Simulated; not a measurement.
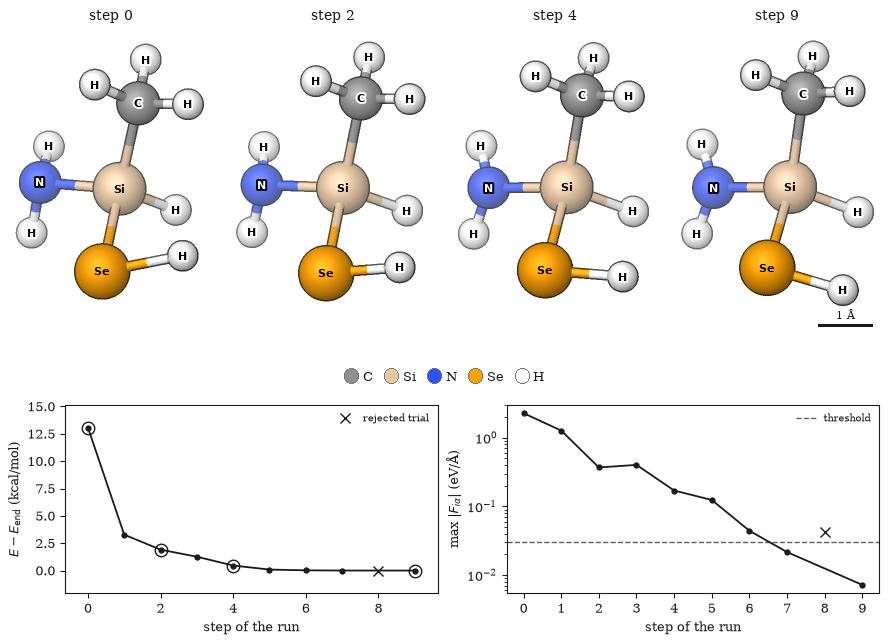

Frames of a relaxation of CH$_{7}$NSeSi (coarse preliminary run), marked on the history of the run. A ball-and-stick model, seen from a free direction.

The start comes from a force field.

Method: RKS PBE-D4/def2-SVP.

Input
```yaml
crystal:
  periodic: [false, false, false]
  atoms:
    - {symbol: C, position_ang: [-0.977800, 0.939500, -0.223200]}
    - {symbol: Si, position_ang: [0.151200, -0.402500, 0.179900]}
    - {symbol: N, position_ang: [1.741900, 0.280500, 0.507000]}
    - {symbol: Se, position_ang: [0.361900, -1.825800, -1.588200]}
    - {symbol: H, position_ang: [-0.655700, 1.521600, -1.146200]}
    - {symbol: H, position_ang: [-1.092900, 1.699600, 0.622200]}
    - {symbol: H, position_ang: [-2.003100, 0.564100, -0.442900]}
    - {symbol: H, position_ang: [-0.296200, -1.104400, 1.357900]}
    - {symbol: H, position_ang: [1.680200, 0.900200, 1.409100]}
    - {symbol: H, position_ang: [2.387500, -0.522000, 0.817000]}
    - {symbol: H, position_ang: [-1.231600, -2.107900, -1.472100]}
basis:
  gaussian: {orbitals: def2-SVP}
hamiltonian: {xc: pbe, dispersion: d4}
relax: {f_tol: 0.03, max_steps: 200}
```

Launched with:
```bash
dft run in.yaml --threads 4 --pin off --events-out ev --progress --plain --max-ram 10444MiB
```

Question: What happens along the run?

Answer: After 8 accepted moves (9 points after the start) the energy has fallen by 13.1 kcal/mol. The largest force component goes from 2.3 to 0.0072 eV/Å. The line search rejected the trial step at point 8 of the run, counted from 0. The atom that moves furthest after the best rigid fit is H11 (0.73 Å). By element the largest moves are H 0.73 Å, C 0.19 Å, N 0.17 Å, Se 0.12 Å, Si 0.10 Å. Some distances before and after: Se4–H11 1.622 → 1.486 Å, C1–Si2 1.799 → 1.882 Å, N3–H9 1.096 → 1.023 Å, Si2–H8 1.442 → 1.514 Å. Among the angles between lasting bonds that change: Si2–N3–H10 107.8° → 120.0°, Si2–N3–H9 108.7° → 119.0°, N3–Si2–H8 108.5° → 117.4°. Among other motions, groups turn about Si2–Se4 by about 35°. From step 0 to 2: H11 moves most (0.24 Å), energy −11.2 kcal/mol. From step 2 to 4: H11 moves most (0.26 Å), energy −1.45 kcal/mol. From step 4 to 9: H11 moves most (0.29 Å), energy −0.46 kcal/mol.

Run time: the run behind this (11 atoms in its input) needed 13 s on 4 threads of Arm Neoverse V2. The host was shared, and the program was a development build.
